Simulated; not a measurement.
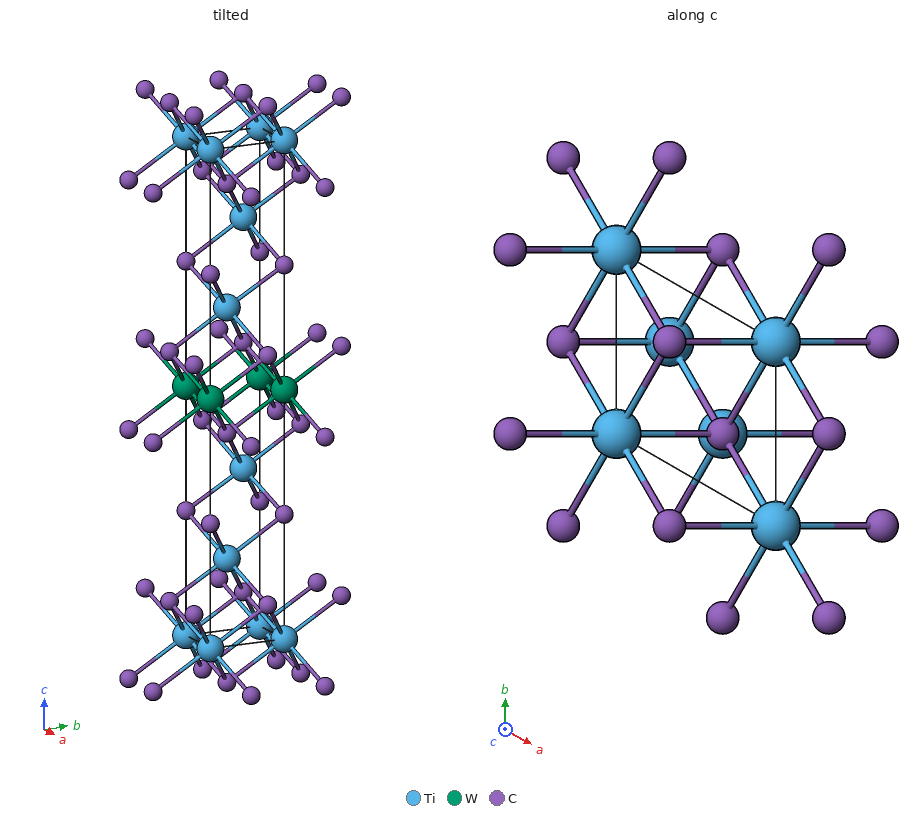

Figure: ball-and-stick view slightly off an axis and along the c axis. The parallelepiped is the conventional unit cell. Some atoms of the next cells are drawn as well.

Ti₅WC₆, space group P-3m1 (No. 164), a = 3.063 Å, b = 3.063 Å, c = 15.072 Å, α = 90.00°, β = 90.00°, γ = 120.00°. The structure was taken from a structure type filled with these elements by a generator (whether the compound takes this form wasn't checked). Earlier steps of the study, as a rule a relaxation of our own, may have changed the cell and positions, so they can lie some per cent off the listed ones. It was the input of a calculation with the program.

This one geometry was computed with an electronic-structure code (DFT, plane waves, PAW) at three levels of theory: PBE, r2SCAN and LDA.

> Which level gives the highest pressure at this volume, and what does that say about its equilibrium volume?

Highest: PBE (0.0 GPa), which points to the largest equilibrium volume. Lowest, with the smallest volume: LDA (-13.2 GPa). Levels within 0.5 GPa of each other can't be told apart.

> How does the band gap change with the level of theory?

All levels give a metal.

> Collect the results in a table.

| level | cutoff (eV) | k-mesh of the run's cell | gap (eV) | pressure (GPa) |
| --- | --- | --- | --- | --- |
| PBE | 420 | 12×12×4 | metal | 0.0 |
| r2SCAN | 500 | 12×12×4 | metal | -1.5 |
| LDA | 420 | 12×12×4 | metal | -13.2 |

Gaps are taken on the k-mesh, the band path or extra points of each run.

Wall times with 12 atoms in the input: LDA single point, 3.3 min; PBE single point, 3.5 min; r2SCAN single point, 5.2 min. They ran on one thread of Intel Xeon at 2.5 GHz (Skylake/Cascade Lake). Launch command: `dft run input.yaml --threads 1 --pin off --max-ram 2560MiB --backend cpu --events-out ev --progress --plain --runs-dir out`. This isn't a like-for-like benchmark. The hosts were shared, so the times are rough. The program was a development build.
